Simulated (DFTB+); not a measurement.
## Run report: MoN$_{6}$H$_{18}$ (charge +3), single-point calculation

The run: single-point calculation of MoN$_{6}$H$_{18}$, charge +3, multiplicity 4. Method and program: GFN2-xTB, R-SCC, dispersion built in (DFTB+ 25.1).

The geometry comes from this level: GFN2-xTB.

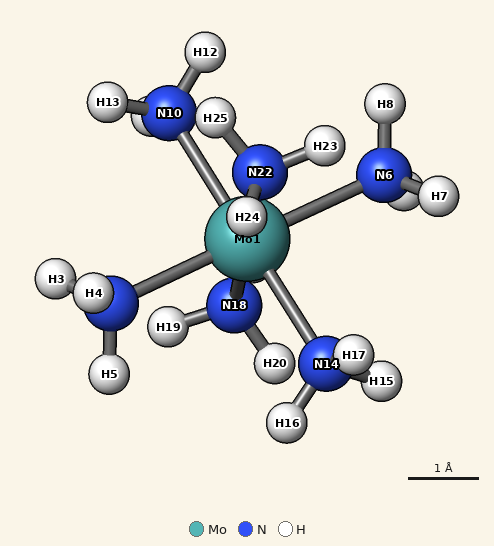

Fig. 1: The structure (ball-and-stick view, seen at a tilt; atoms are numbered from 1 in the order of the input). Sticks mark near contacts.

## The input (dftb_in.hsd)
```
Geometry {
  TypeNames {
    "Mo" "N" "H"
  }
  TypesAndCoordinates [Angstrom] {
    1 0.001510 0.000840 0.000250
    2 0.017830 0.023650 2.246540
    3 0.873460 0.418090 2.644950
    3 -0.068880 -0.904680 2.667570
    3 -0.742090 0.573310 2.654160
    2 -0.025960 -0.011720 -2.245810
    3 -0.850700 -0.471920 -2.638860
    3 0.773070 -0.490870 -2.667610
    3 -0.022260 0.924060 -2.658960
    2 2.248140 -0.022680 0.031510
    3 2.670510 0.908210 -0.000960
    3 2.662150 -0.529650 -0.754310
    3 2.639870 -0.464580 0.866770
    2 -2.244280 0.008660 -0.037570
    3 -2.636900 0.587320 -0.784290
    3 -2.672840 0.355620 0.823740
    3 -2.650360 -0.919200 -0.179740
    2 0.004050 2.248360 0.013560
    3 0.295630 2.646890 0.909500
    3 -0.913100 2.660890 -0.174150
    3 0.630390 2.664880 -0.679650
    2 0.001290 -2.244750 -0.007590
    3 -0.211030 -2.650350 -0.922490
    3 -0.680480 -2.658990 0.632690
    3 0.900990 -2.651370 0.260760
  }
}

Hamiltonian = xTB {
  Method = "GFN2-xTB"
  Charge = 3
  SCCTolerance = 0.01
  Filling = Fermi {
    Temperature [K] = 300
  }
  SpinPolarisation = Colinear {
    UnpairedElectrons = 3
  }
  SpinConstants {
    ShellResolvedSpin = No
    Mo = 0.0
    N = 0.0
    H = 0.0
  }
}

Options {
  WriteResultsTag = Yes
}

ParserOptions {
  ParserVersion = 14
}
```

Run on 1 thread of Intel Xeon (Granite Rapids), 64 GiB of memory available, shared host.

Launched with:
```bash
dftb+ > output.log
```

## What the program printed
```
|  DFTB+ development version (commit: a23bfb2)

Reading input file 'dftb_in.hsd'
Parser version: 14

--------------------------------------------------------------------------------

Processed input in HSD format written to 'dftb_pin.hsd'

Starting initialization...
--------------------------------------------------------------------------------
WARNING!
-> Dipole printed for a charged system : origin dependent quantity
OpenMP threads:              1
Chosen random seed:          126827884
Current stacksize:           unlimited
Mode:                        Static calculation
Self consistent charges:     Yes
SCC-tolerance:                 0.100000E-01
Max. scc iterations:                    100
Shell resolved Hubbard:      Yes
Spin polarisation:           Yes
Nr. of up electrons:            27.000000
Nr. of down electrons:          24.000000
Periodic boundaries:         No
Electronic solver:           Relatively robust
Mixer:                       Broyden mixer
Mixing parameter:                  0.200000
Nr. of chrg. vec. in memory:            100
Max. SCC-cycles:                        100
tblite library version:      0.3.0
-> parametrization:          GFN2-xTB
-> repulsion:                Yes
-> dispersion:               Yes
-> halogen bonding:          No
-> electrostatics:           Yes
   -> isotropic:             Yes
   -> anisotropic:           Yes
   -> third-order:           Yes
Electronic temperature:              0.950045E-03 H      0.258520E-01 eV
Initial charges:             Set automatically (system chrg:   0.300E+01)
Included shells:            Mo:  d, s, p
                             N:  s, p
                             H:  s
Spin coupling constants:     Mo  1(d)-1(d):   0.000000E+00
                             Mo  1(d)-2(s):   0.000000E+00
                             Mo  1(d)-3(p):   0.000000E+00
                             Mo  2(s)-1(d):   0.000000E+00
                             Mo  2(s)-2(s):   0.000000E+00
                             Mo  2(s)-3(p):   0.000000E+00
                             Mo  3(p)-1(d):   0.000000E+00
                             Mo  3(p)-2(s):   0.000000E+00
                             Mo  3(p)-3(p):   0.000000E+00
                             N   1(s)-1(s):   0.000000E+00
                             N   1(s)-2(p):   0.000000E+00
                             N   2(p)-1(s):   0.000000E+00
                             N   2(p)-2(p):   0.000000E+00
                             H   1(s)-1(s):   0.000000E+00
Extra options:
                             Mulliken analysis

--------------------------------------------------------------------------------

***  Geometry step: 0

 iSCC Total electronic   Diff electronic      SCC error
    1   -0.27101536E+02    0.00000000E+00    0.13508098E+01
    2   -0.26858050E+02   -0.27101536E+02    0.61155100E+00
    3   -0.27369474E+02    0.24348616E+00    0.29796169E+00
    4   -0.27517151E+02   -0.51142425E+00    0.44039269E-01
    5   -0.27522431E+02   -0.14767712E+00    0.16998752E-01
    6   -0.27522528E+02   -0.52791272E-02    0.90812717E-02

Total Energy:                      -27.2244493874 H         -740.8150 eV
Extrapolated to 0K:                -27.2244493874 H         -740.8150 eV
Total Mermin free energy:          -27.2244493874 H         -740.8150 eV
Force related energy:              -27.2244493874 H         -740.8150 eV

--------------------------------------------------------------------------------
--------------------------------------------------------------------------------
--------------------------------------------------------------------------------
Missing                                +       0.01 (100.0%)       0.01 (100.0%)
Total                                  =       0.01 (100.0%)       0.01 (100.0%)
--------------------------------------------------------------------------------
```

## File band.out
```
 KPT            1  SPIN            1  KWEIGHT    1.0000000000000000
     1    -29.3020  1.00000
     2    -29.1794  1.00000
     3    -29.1624  1.00000
     4    -29.1464  1.00000
     5    -28.6950  1.00000
     6    -28.6929  1.00000
     7    -26.4276  1.00000
     8    -26.4233  1.00000
     9    -26.4108  1.00000
    10    -26.3757  1.00000
    11    -26.3611  1.00000
    12    -26.3600  1.00000
    13    -26.1640  1.00000
    14    -26.1532  1.00000
    15    -26.1508  1.00000
    16    -26.1459  1.00000
    17    -26.0125  1.00000
    18    -26.0101  1.00000
    19    -26.0090  1.00000
    20    -24.7366  1.00000
    21    -24.7352  1.00000
    22    -24.2396  1.00000
    23    -24.2284  1.00000
    24    -24.2140  1.00000
    25    -20.8159  1.00000
    26    -20.8033  1.00000
    27    -20.8010  1.00000
    28    -16.2048  0.00000
    29    -16.2031  0.00000
    30    -15.0593  0.00000
    31    -13.0925  0.00000
    32    -13.0748  0.00000
    33    -13.0642  0.00000
    34     -9.4644  0.00000
    35     -9.4259  0.00000
    36     -7.3128  0.00000
    37     -7.1755  0.00000
    38     -7.1153  0.00000
    39     -7.0471  0.00000
    40     -6.9274  0.00000
    41     -6.8188  0.00000
    42     -6.7536  0.00000
    43     -6.6696  0.00000
    44     -6.5671  0.00000
    45     -6.5267  0.00000
    46     -6.4873  0.00000
    47     -6.3690  0.00000
    48     -1.3928  0.00000
    49     20.0176  0.00000
    50     22.1590  0.00000
    51     23.3018  0.00000

 KPT            1  SPIN            2  KWEIGHT    1.0000000000000000
     1    -29.3020  1.00000
     2    -29.1794  1.00000
     3    -29.1624  1.00000
     4    -29.1464  1.00000
     5    -28.6950  1.00000
     6    -28.6929  1.00000
     7    -26.4276  1.00000
     8    -26.4233  1.00000
     9    -26.4108  1.00000
    10    -26.3757  1.00000
    11    -26.3611  1.00000
    12    -26.3600  1.00000
    13    -26.1640  1.00000
    14    -26.1532  1.00000
    15    -26.1508  1.00000
    16    -26.1459  1.00000
    17    -26.0125  1.00000
    18    -26.0101  1.00000
    19    -26.0090  1.00000
    20    -24.7366  1.00000
    21    -24.7352  1.00000
    22    -24.2396  1.00000
    23    -24.2284  1.00000
    24    -24.2140  1.00000
    25    -20.8159  0.00000
    26    -20.8033  0.00000
    27    -20.8010  0.00000
    28    -16.2048  0.00000
    29    -16.2031  0.00000
    30    -15.0593  0.00000
    31    -13.0925  0.00000
    32    -13.0748  0.00000
    33    -13.0642  0.00000
    34     -9.4644  0.00000
    35     -9.4259  0.00000
    36     -7.3128  0.00000
    37     -7.1755  0.00000
    38     -7.1153  0.00000
    39     -7.0471  0.00000
    40     -6.9274  0.00000
    41     -6.8188  0.00000
    42     -6.7536  0.00000
    43     -6.6696  0.00000
    44     -6.5671  0.00000
    45     -6.5267  0.00000
    46     -6.4873  0.00000
    47     -6.3690  0.00000
    48     -1.3928  0.00000
    49     20.0176  0.00000
    50     22.1590  0.00000
    51     23.3018  0.00000
```

## Summary

- outcome: converged
- Mermin free energy: −27.224449 hartree
- basis functions: 51
- peak memory: 0.071 GiB

Settings chosen away from the usual ones: scf_conv. These settings are looser than, or depart from, a standard set-up, so the numbers are not reference values for this system. Further notes kept with the run: no spin polarisation.

Time and hardware: the DFTB+ run behind this (25 atoms in its input) took 0.04 s (wall time) on one thread of Intel Xeon 6975P-C (Granite Rapids). The machine was shared, so the time is rough.
